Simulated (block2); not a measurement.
# DMRG/STO-3G (functionals set, moving atoms (1, 2, 3, 4, 5)) run of CH3BCl (SMILES C[B]Cl)

We compute an energy scan of CH3BCl. Input form: a Python script.

Program for the calculation: block2 0.5.4.

### Step 1. The system as given

The species is CH3BCl (6 atoms), meant as a doublet with charge 0. As SMILES, `C[B]Cl`. Geometry: relaxed at PBE0-D4/def2-TZVP.

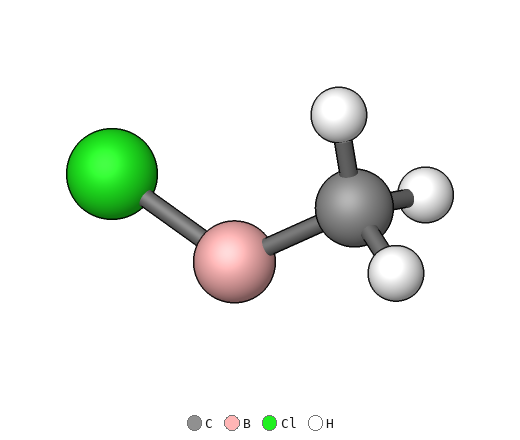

Viewed from a chosen angle; carbon grey, boron pink, chlorine green, hydrogen white.

### Step 2. An energy scan at DMRG/STO-3G (functionals set, moving atoms (1, 2, 3, 4, 5))

The input, pes_scan.py:

```python
import numpy as np
from pyscf import cc, dft, gto, mcscf, mp, scf
from pyblock2._pyscf.ao2mo import integrals as itg
from pyblock2.driver.core import DMRGDriver, SymmetryTypes

symbols = ["C", "B", "Cl", "H", "H", "H"]
xyz = np.array([
    [-0.289900, 0.325200, -0.312400],
    [0.195300, -1.059500, 0.167700],
    [1.467800, -1.355700, 1.297800],
    [-1.073500, 0.641700, 0.390700],
    [0.494200, 1.088800, -0.289700],
    [-0.752000, 0.295400, -1.300400],
])
i, j, moving = 5, 0, [0, 1, 2, 3, 4]
u = (xyz[j] - xyz[i]) / np.linalg.norm(xyz[j] - xyz[i])
r0 = np.linalg.norm(xyz[j] - xyz[i])
functionals = {"revPBE": "revpbe", "wB97X": "wb97x", "SVWN5": "lda,vwn5"}

def stable(mf, dm=None):
    for _ in range(4):
        mf.kernel(dm)
        if not mf.converged:
            mf = mf.newton().run(mf.mo_coeff, mf.mo_occ).undo_soscf()
        mo, _, ok, _ = mf.stability(return_status=True)
        if ok:
            break
        dm = mf.make_rdm1(mo, mf.mo_occ)
    return mf

def value(obj):
    return obj.e_tot if obj.converged else float("nan")

def exact(mf):
    ncas, n_elec, spin, ecore, h1e, g2e, orb_sym = itg.get_rhf_integrals(mf, ncore=7, ncas=15, pg_symm=False, g2e_symm=1)
    driver = DMRGDriver(scratch="./tmp", symm_type=SymmetryTypes.SU2, stack_mem=1500 << 20, n_threads=1)
    idx = driver.orbital_reordering(h1e, g2e)
    driver.initialize_system(n_sites=ncas, n_elec=n_elec, spin=spin)
    mpo = driver.get_qc_mpo(h1e=h1e, g2e=g2e, ecore=ecore, reorder=idx, iprint=0)
    ket = driver.get_random_mps(tag="GS", bond_dim=100)
    e = driver.dmrg(mpo, ket, n_sweeps=16, tol=1e-6, bond_dims=[100] * 3 + [100] * 3 + [200] * 4, noises=[1e-4] * 4 + [1e-5] * 4 + [0], thrds=[1e-8] * 10, iprint=0)
    return e, driver.get_dmrg_results()[1][-1]

cols = ["ROHF", "UHF", "UMP2", "UCCSD", "UCCSD(T)", "revPBE", "wB97X", "SVWN5", "DMRG"]
rows, s2, dw = [], [], []
dm_r = None
distances = [0.8183, 0.8729, 1.0911, 1.1457, 1.3094, 1.4185, 1.7458, 1.964]
for r in distances:
    x = xyz.copy()
    x[moving] += (r - r0) * u
    mol = gto.M(atom=list(zip(symbols, x)), basis="sto-3g", charge=0, spin=1, verbose=0)
    rhf = scf.ROHF(mol).set(conv_tol=1e-10, max_cycle=200)
    rhf.kernel(dm_r)
    if not rhf.converged:
        rhf = rhf.newton().run(rhf.mo_coeff, rhf.mo_occ)
    dm_r = rhf.make_rdm1()
    uhf = stable(scf.UHF(mol).set(conv_tol=1e-9, max_cycle=200))
    e = [value(rhf), value(uhf)]
    for ref in (uhf,):
        c = cc.CCSD(ref, frozen=7).set(max_cycle=120).run()
        e += [mp.MP2(ref, frozen=7).run().e_tot, value(c), c.e_tot + c.ccsd_t() if c.converged else float("nan")]
    for xc in functionals.values():
        e.append(value(stable(dft.UKS(mol, xc=xc).set(conv_tol=1e-8, max_cycle=80), uhf.make_rdm1())))
    e_ref, w = exact(rhf)
    rows.append(e + [e_ref])
    s2.append(uhf.spin_square()[0])
    dw.append(w)
    print(f"r = {r:.4f} A  " + "  ".join(f"{k} {v:.6f}" for k, v in zip(cols, rows[-1])) + f"  <S^2>(UHF) {s2[-1]:.3f}" + f"  DW {w:.1e}", flush=True)
rows = np.array(rows)
print("\nenergies relative to r = 1.0911 A, mEh")
print("r/A    " + "".join(f"{k:>10s}" for k in cols))
for r, row in zip(distances, rows):
    print(f"{r:<7.3f}" + "".join(f"{v:10.2f}" for v in (row - rows[2]) * 1000))
```

Command:

```console
python pes_scan.py
```

Standard output:

```text
r = 0.8183 A  ROHF -517.974068  UHF -517.974582  UMP2 -518.049397  UCCSD -518.074105  UCCSD(T) -518.075910  revPBE -518.911880  wB97X -519.014306  SVWN5 -516.809026  DMRG -518.076066  <S^2>(UHF) 0.752  DW 1.8e-05
r = 0.8729 A  ROHF -518.017038  UHF -518.017554  UMP2 -518.093472  UCCSD -518.118524  UCCSD(T) -518.120336  revPBE -518.955219  wB97X -519.057323  SVWN5 -516.851857  DMRG -518.120491  <S^2>(UHF) 0.752  DW 2.0e-05
r = 1.0911 A  ROHF -518.072804  UHF -518.073331  UMP2 -518.154433  UCCSD -518.181495  UCCSD(T) -518.183361  revPBE -519.015882  wB97X -519.115505  SVWN5 -516.910558  DMRG -518.183541  <S^2>(UHF) 0.752  DW 1.7e-05
r = 1.1457 A  ROHF -518.069886  UHF -518.070417  UMP2 -518.153067  UCCSD -518.180837  UCCSD(T) -518.182724  revPBE -519.015124  wB97X -519.113781  SVWN5 -516.909315  DMRG -518.182867  <S^2>(UHF) 0.752  DW 1.8e-05
r = 1.3094 A  ROHF -518.041698  UHF -518.042248  UMP2 -518.130287  UCCSD -518.160842  UCCSD(T) -518.162822  revPBE -518.995617  wB97X -519.090509  SVWN5 -516.888327  DMRG -518.162867  <S^2>(UHF) 0.753  DW 4.3e-05
r = 1.4185 A  ROHF -518.013533  UHF -518.014111  UMP2 -518.106425  UCCSD -518.139509  UCCSD(T) -518.141586  revPBE -518.974901  wB97X -519.066584  SVWN5 -516.866580  DMRG -518.141653  <S^2>(UHF) 0.753  DW 3.4e-05
r = 1.7458 A  ROHF -517.915782  UHF -517.933274  UMP2 -518.012593  UCCSD -518.069675  UCCSD(T) -518.072367  revPBE -518.905229  wB97X -518.984432  SVWN5 -516.793638  DMRG -518.072829  <S^2>(UHF) 1.204  DW 7.4e-05
r = 1.9640 A  ROHF -517.852903  UHF -517.904837  UMP2 -517.975204  UCCSD -518.031065  UCCSD(T) -518.035316  revPBE -518.864463  wB97X -518.931655  SVWN5 -516.750567  DMRG -518.036953  <S^2>(UHF) 1.506  DW 7.6e-05

energies relative to r = 1.0911 A, mEh
r/A          ROHF       UHF      UMP2     UCCSD  UCCSD(T)    revPBE     wB97X     SVWN5      DMRG
0.818       98.74     98.75    105.04    107.39    107.45    104.00    101.20    101.53    107.48
0.873       55.77     55.78     60.96     62.97     63.02     60.66     58.18     58.70     63.05
1.091        0.00      0.00      0.00      0.00      0.00      0.00      0.00      0.00      0.00
1.146        2.92      2.91      1.37      0.66      0.64      0.76      1.72      1.24      0.67
1.309       31.11     31.08     24.15     20.65     20.54     20.26     25.00     22.23     20.67
1.419       59.27     59.22     48.01     41.99     41.78     40.98     48.92     43.98     41.89
1.746      157.02    140.06    141.84    111.82    110.99    110.65    131.07    116.92    110.71
1.964      219.90    168.49    179.23    150.43    148.04    151.42    183.85    159.99    146.59
```

Wall time 24 min (1 thread of Intel Xeon at 2.50GHz (Skylake/Cascade Lake), shared host); peak memory 0.55 GiB.

Energies in eV from each method's first point:

```
distance (Å)   ROHF    UHF   UMP2  UCCSD  UCCSD(T)  revPBE  wB97X  SVWN5   DMRG
       0.818   0.00   0.00   0.00   0.00      0.00    0.00   0.00   0.00   0.00
       0.873  -1.17  -1.17  -1.20  -1.21     -1.21   -1.18  -1.17  -1.17  -1.21
       1.091  -2.69  -2.69  -2.86  -2.92     -2.92   -2.83  -2.75  -2.76  -2.92
       1.146  -2.61  -2.61  -2.82  -2.90     -2.91   -2.81  -2.71  -2.73  -2.91
       1.309  -1.84  -1.84  -2.20  -2.36     -2.36   -2.28  -2.07  -2.16  -2.36
       1.419  -1.07  -1.08  -1.55  -1.78     -1.79   -1.71  -1.42  -1.57  -1.78
       1.746   1.59   1.12   1.00   0.12      0.10    0.18   0.81   0.42   0.09
       1.964   3.30   1.90   2.02   1.17      1.10    1.29   2.25   1.59   1.06
```

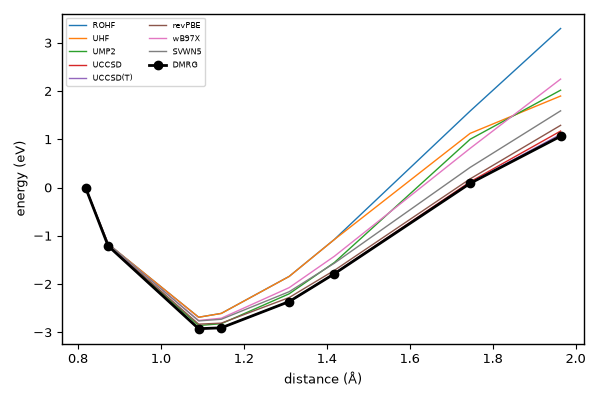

The curves of all methods.
